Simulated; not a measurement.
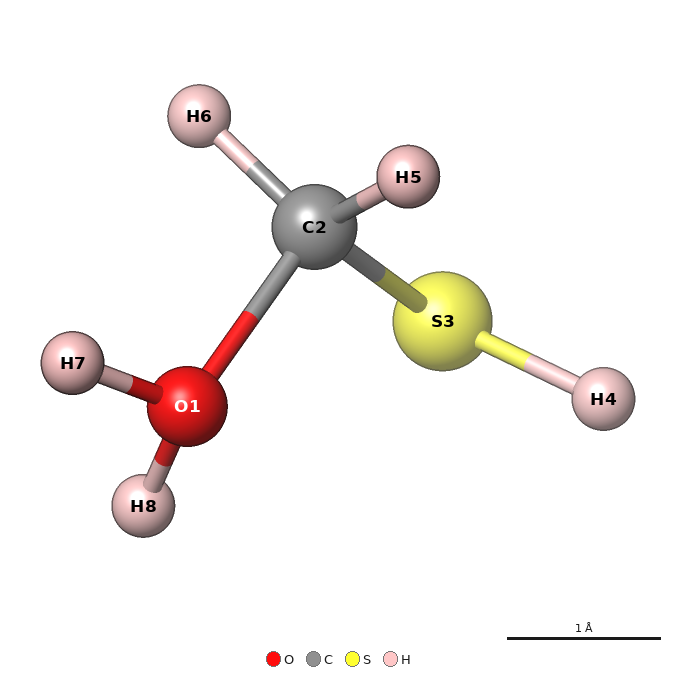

Orthographic view. Distant atoms are faded towards the background colour. The species has charge +1 and is a spin singlet. Computed geometry: PBE0-D4/def2-TZVP optimisation. No frequency run is at hand to confirm it as a minimum.

Give the geometry as a Z-matrix, atoms in numerical order, with these reference atoms: 2 to 1; 3 to 2, 1; 4 to 3, 2, 1; 5 to 2, 1, 3; 6 to 2, 5, 1; 7 to 1, 2, 5; 8 to 1, 7, 2.

```
O  
C    1   1.597
S    2   1.733   1   109.5
H    3   1.346   2    96.8   1   -82.5
H    2   1.085   1   100.9   3  -123.4
H    2   1.088   5   113.4   1   110.9
H    1   0.975   2   115.5   5    79.1
H    1   0.976   7   110.8   2  -126.6
```

The PBE0-D4/def2-TZVP run behind this (8 atoms in its input) needed 38 s on 2 threads of Intel Xeon Platinum 8259CL. The host was shared with other jobs. The program was a development build.
